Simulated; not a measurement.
## Electronic structure of AsGaH$_{6}$O$_{2}$ in real space

```yaml
atoms:
  - { symbol: Ga, position_ang: [0.2615, 0.7021, 0.2124] }
  - { symbol: H, position_ang: [-1.3956, 0.5008, -0.4618] }
  - { symbol: O, position_ang: [1.3222, 1.6982, -0.8360] }
  - { symbol: O, position_ang: [0.4246, 0.9817, 1.9708] }
  - { symbol: H, position_ang: [-1.4595, -0.4898, -0.9748] }
  - { symbol: As, position_ang: [-0.3367, -1.6744, -0.4677] }
  - { symbol: H, position_ang: [1.1891, 1.5794, -1.7776] }
  - { symbol: H, position_ang: [1.0183, 1.7112, 2.1665] }
  - { symbol: H, position_ang: [-1.1665, -1.8860, 0.7785] }
  - { symbol: H, position_ang: [0.1427, -3.1232, -0.6104] }
```

A transition-state structure; geometry: PBE0-D4/def2-TZVP.

Computed with RKS PBE0-D4/def2-TZVPP.

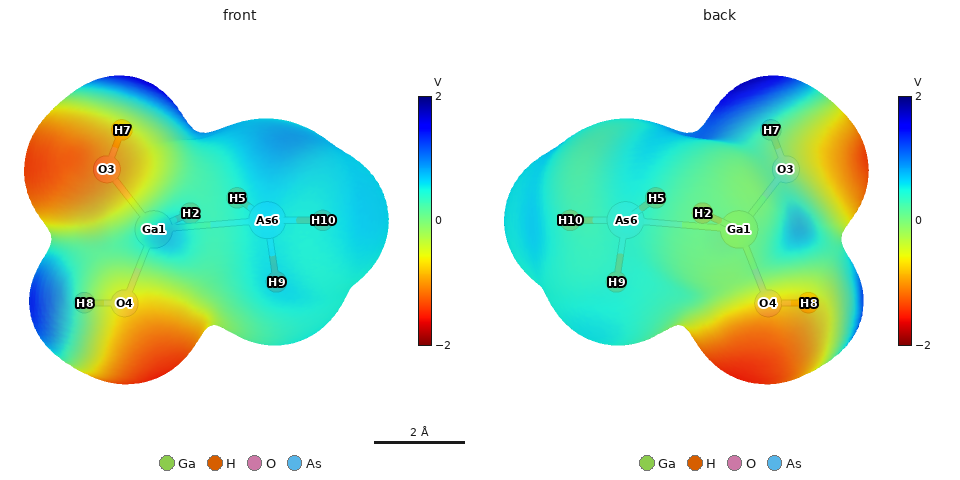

Figure 1. The molecular electrostatic potential painted on the density surface at 0.001 e/bohr³, seen from the front and from behind; the colour scale runs from red (negative) to blue (positive).

### Which sites attract a positive test charge, and which a negative one?

A positive charge is drawn to the negative regions and a negative charge to the positive ones. The most negative region (about −1.5 V) lies over O4, the most positive (about +1.7 V) over H7. O4 is a likely acceptor of a hydrogen bond.

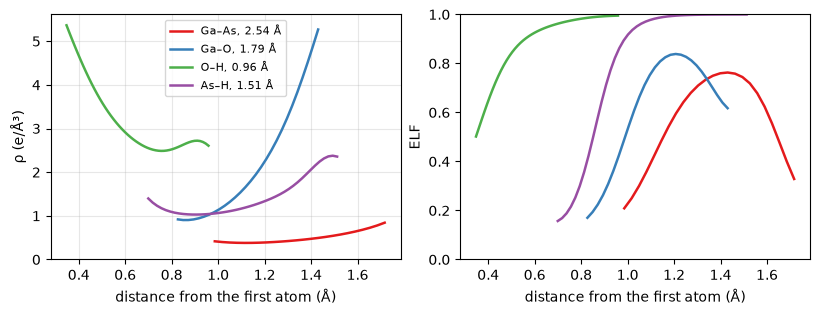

Figure 2. Electron density and electron localisation function along straight lines between neighbouring atoms. The curves leave out the atomic cores.

### Compare the contacts.

Ga–As (2.54 Å): the density is about 0.41 e/Å³ at the midpoint; the ELF peaks at about 0.75 between the atoms (localised, covalent bonding).
Ga–O (1.79 Å): ρ is about 0.92 e/Å³ halfway; the ELF peaks at about 0.85 in the valence shell of O, 0.6 Å from its nucleus, and is about 0.25 at the midpoint.
O–H (0.96 Å): the density is about 3.8 e/Å³ at the midpoint; the ELF climbs to about 1 towards the hydrogen, as it does in any bond to H; an ordinary covalent bond to hydrogen.
As–H (1.51 Å): ρ at the midpoint is about 1.2 e/Å³; the ELF climbs to about 1 towards the hydrogen.

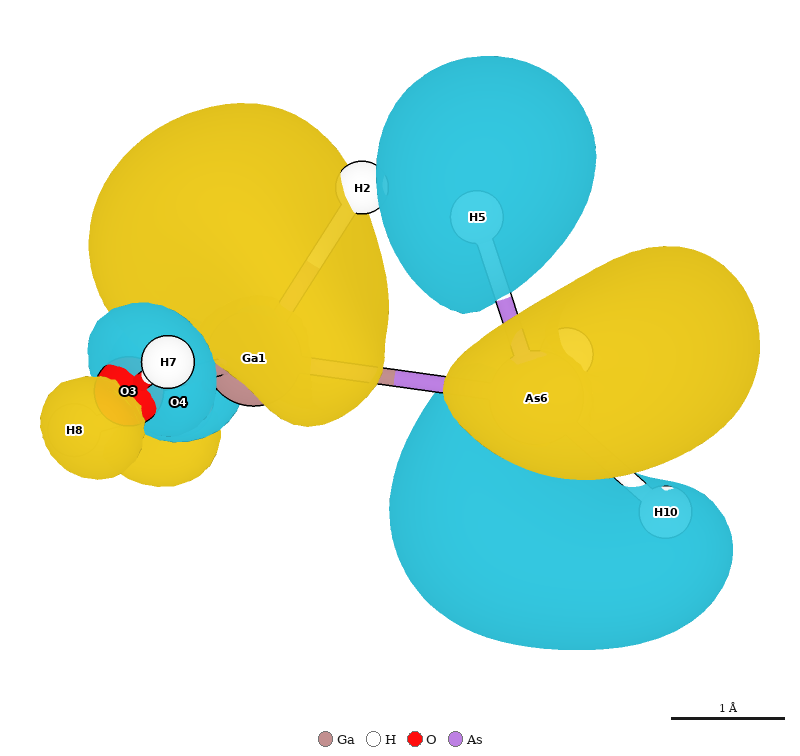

Figure 3. The LUMO at ±0.08 Å⁻³ᐟ² (yellow and cyan are the two phases), seen from one side.

### Where does this orbital lie, and at what energy?

By Hirshfeld shares it lies mainly on As6 (about 35 %), Ga1 (about 25 %), H5 (about 15 %) and H2 (about 5 %). Its energy is −1.61 eV.

Run time: the PBE0-D4/def2-TZVPP run behind this (10 atoms in its input) needed 1.8 s of wall time on 8 threads of Intel Xeon Platinum 8488C. Launch command: `dft run in.yaml --threads 8 --pin off --events-out ev --progress --plain --max-ram 19148MiB`. The host was shared with other jobs. The program was a development build.
